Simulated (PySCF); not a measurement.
# Run report: C3H9Al, NMR shielding calculation

The run: NMR shielding calculation of C3H9Al (trimethylaluminum), SMILES [CH3][Al]([CH3])[CH3]. Method and program: GIAO X3LYP/pcSseg-1 NMR shielding, non-relativistic, gas phase (PySCF 2.14.0).

Some settings of this run were made unusual or wrong on purpose. The geometry comes from this level: GFN2-xTB. Figures and captions count atoms from 1; the log counts them from 0 in places.

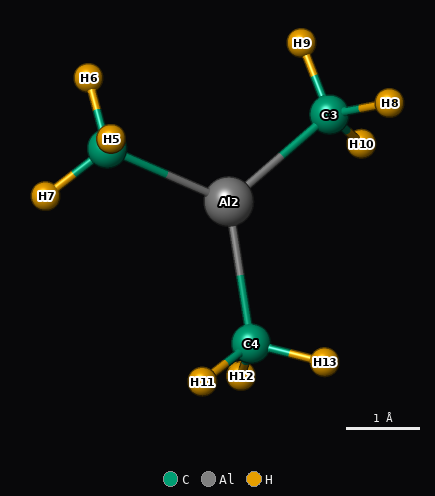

Figure 1. The structure (ball-and-stick view, seen at a tilt; atoms are numbered from 1 in the order of the input). Sticks mark near contacts. Bond lengths as drawn: Al–C 2.00 Å and C–H 1.09 to 1.10 Å.

## Input
```
{"job": {"kind": "nmr", "xc": "X3LYP", "basis": "pcSseg-1", "pop": true, "scf": {"aux": "cc-pvdz-ri", "damp": 2.0, "max_cycle": 65}}, "charge": 0, "multiplicity": 1}
C     -0.490256     1.942828     0.034204
Al     0.005485     0.010468    -0.007978
C      1.917477    -0.556802     0.043276
C     -1.424892    -1.378244    -0.085366
H     -0.714958     2.295863     1.046265
H      0.305873     2.591386    -0.346315
H     -1.384377     2.150564    -0.563733
H      2.228250    -0.892612     1.038291
H      2.605964     0.246308    -0.239412
H      2.113711    -1.396881    -0.631865
H     -2.409245    -0.977174     0.178677
H     -1.528853    -1.823166    -1.080934
H     -1.228565    -2.212053     0.597162
```

The first line tells a small driver script what to run in PySCF; the rest is the geometry in Å.

Command:
```bash
OMP_NUM_THREADS=1 python <driver script> task.json out
```

## Output
```
damping 2.00 in the first 6 cycles
final grid: 93864 points
cycle   1  E = -361.9789894246  dE = -1.215e-01  |g| = 6.432e-01  |ddm| = 2.949e+00
cycle   2  E = -360.9027026269  dE =  1.076e+00  |g| = 2.225e+00  |ddm| = 9.977e-01
cycle   3  E = -351.5282710756  dE =  9.374e+00  |g| = 7.032e+00  |ddm| = 2.860e+00
cycle   4  E = -321.2562981861  dE =  3.027e+01  |g| = 1.409e+01  |ddm| = 5.701e+00
cycle   5  E = -201.1714845267  dE =  1.201e+02  |g| = 1.514e+01  |ddm| = 1.002e+01
cycle   6  E = -260.6629200091  dE = -5.949e+01  |g| = 2.205e+01  |ddm| = 2.358e+01
cycle   7  E = -272.2470526626  dE = -1.158e+01  |g| = 8.033e+00  |ddm| = 2.228e+01
cycle   8  E = -281.3708799398  dE = -9.124e+00  |g| = 1.791e+01  |ddm| = 1.960e+01
cycle   9  E = -291.1019392138  dE = -9.731e+00  |g| = 1.666e+01  |ddm| = 2.855e+00
cycle  10  E = -297.2922639054  dE = -6.190e+00  |g| = 1.577e+01  |ddm| = 1.645e+00
cycle  11  E = -304.8416003575  dE = -7.549e+00  |g| = 1.495e+01  |ddm| = 1.907e+00
cycle  12  E = -304.8661713984  dE = -2.457e-02  |g| = 1.496e+01  |ddm| = 5.923e-01
cycle  13  E = -305.3000970609  dE = -4.339e-01  |g| = 1.490e+01  |ddm| = 3.122e-01
cycle  14  E = -305.2715628128  dE =  2.853e-02  |g| = 1.490e+01  |ddm| = 5.318e-02
cycle  15  E = -305.9748376508  dE = -7.033e-01  |g| = 1.491e+01  |ddm| = 3.790e-01
cycle  16  E = -267.7409938196  dE =  3.823e+01  |g| = 8.367e+00  |ddm| = 2.085e+01
cycle  17  E = -312.1124941974  dE = -4.437e+01  |g| = 1.406e+01  |ddm| = 2.041e+01
cycle  18  E = -315.1442041153  dE = -3.032e+00  |g| = 1.378e+01  |ddm| = 1.912e+00
cycle  19  E = -314.6730387364  dE =  4.712e-01  |g| = 1.379e+01  |ddm| = 1.539e-01
cycle  20  E = -312.8500038121  dE =  1.823e+00  |g| = 1.385e+01  |ddm| = 5.734e-01
cycle  21  E = -313.5155795221  dE = -6.656e-01  |g| = 1.381e+01  |ddm| = 2.461e-01
cycle  22  E = -313.0845154970  dE =  4.311e-01  |g| = 1.385e+01  |ddm| = 1.556e-01
cycle  23  E = -314.0716185535  dE = -9.871e-01  |g| = 1.370e+01  |ddm| = 4.188e-01
cycle  24  E = -317.7769903930  dE = -3.705e+00  |g| = 1.354e+01  |ddm| = 9.973e-01
cycle  25  E = -242.0080753071  dE =  7.577e+01  |g| = 9.665e+00  |ddm| = 2.701e+01
cycle  26  E = -310.1076780568  dE = -6.810e+01  |g| = 1.137e+01  |ddm| = 2.859e+01
cycle  27  E = -338.5018280025  dE = -2.839e+01  |g| = 8.890e+00  |ddm| = 1.103e+01
cycle  28  E = -330.0235611321  dE =  8.478e+00  |g| = 8.444e+00  |ddm| = 1.162e+01
cycle  29  E = -349.0914702581  dE = -1.907e+01  |g| = 6.640e+00  |ddm| = 1.122e+01
cycle  30  E = -349.8885353633  dE = -7.971e-01  |g| = 5.922e+00  |ddm| = 8.926e+00
cycle  31  E = -353.8254763790  dE = -3.937e+00  |g| = 4.542e+00  |ddm| = 8.963e+00
cycle  32  E = -361.3459455149  dE = -7.520e+00  |g| = 1.942e+00  |ddm| = 7.102e+00
cycle  33  E = -361.6166592965  dE = -2.707e-01  |g| = 1.227e+00  |ddm| = 2.774e+00
cycle  34  E = -362.0566080439  dE = -4.399e-01  |g| = 3.580e-01  |ddm| = 1.632e+00
cycle  35  E = -362.0854482589  dE = -2.884e-02  |g| = 9.783e-02  |ddm| = 3.663e-01
cycle  36  E = -362.0877900351  dE = -2.342e-03  |g| = 2.605e-02  |ddm| = 1.148e-01
cycle  37  E = -362.0879558529  dE = -1.658e-04  |g| = 9.204e-03  |ddm| = 2.904e-02
cycle  38  E = -362.0879771496  dE = -2.130e-05  |g| = 2.059e-03  |ddm| = 8.605e-03
cycle  39  E = -362.0879782196  dE = -1.070e-06  |g| = 3.592e-04  |ddm| = 2.101e-03
cycle  40  E = -362.0879782538  dE = -3.422e-08  |g| = 5.701e-05  |ddm| = 3.802e-04
cycle  41  E = -362.0879782546  dE = -8.292e-10  |g| = 2.145e-05  |ddm| = 8.177e-05
converged SCF energy = -362.0879782546

GIAO shielding tensors (ppm)
atom      isotropic    diamagn.    paramagn.     s11        s22        s33       span
  0 C      186.352     250.124     -63.772    178.019    185.847    195.191     17.172
  1 Al     240.851     797.331    -556.480    197.504    203.341    321.708    124.204
  2 C      186.852     250.162     -63.311    177.938    187.471    195.146     17.208
  3 C      187.031     250.203     -63.172    178.036    187.969    195.090     17.053
  4 H       31.928      30.294       1.634     28.555     28.730     38.498      9.943
  5 H       31.763      30.463       1.300     27.603     29.406     38.280     10.678
  6 H       31.781      30.454       1.326     27.766     29.400     38.176     10.410
  7 H       31.970      30.342       1.629     28.463     28.876     38.572     10.108
  8 H       31.781      30.503       1.278     27.586     29.453     38.303     10.717
  9 H       31.841      30.462       1.379     27.876     29.396     38.251     10.375
 10 H       31.801      30.567       1.235     27.630     29.556     38.218     10.588
 11 H       31.961      30.342       1.619     28.418     28.888     38.577     10.159
 12 H       31.893      30.492       1.400     27.966     29.364     38.347     10.381
```

## What the run reported

| quantity | value |
| --- | --- |
| outcome | converged |
| total energy | −362.087978 hartree |
| HOMO | −7.42 eV |
| LUMO | −0.72 eV |
| dipole moment | 0.01 D |
| isotropic shielding, C | 186.4 to 187.0 ppm |
| isotropic shielding, Al | 240.9 ppm |
| isotropic shielding, H | 31.8 to 32.0 ppm |
| hardware | 1 CPU thread, shared host |
| wall time | 15 s |
| peak memory | 0.53 GiB |

## Diagnosis

Some settings of this run were drawn to be unusual or wrong. It converged; results that depend on the unusual settings are not reference values.

Hardware used: one thread of Intel Xeon Platinum 8488C. The machine was shared with other jobs.
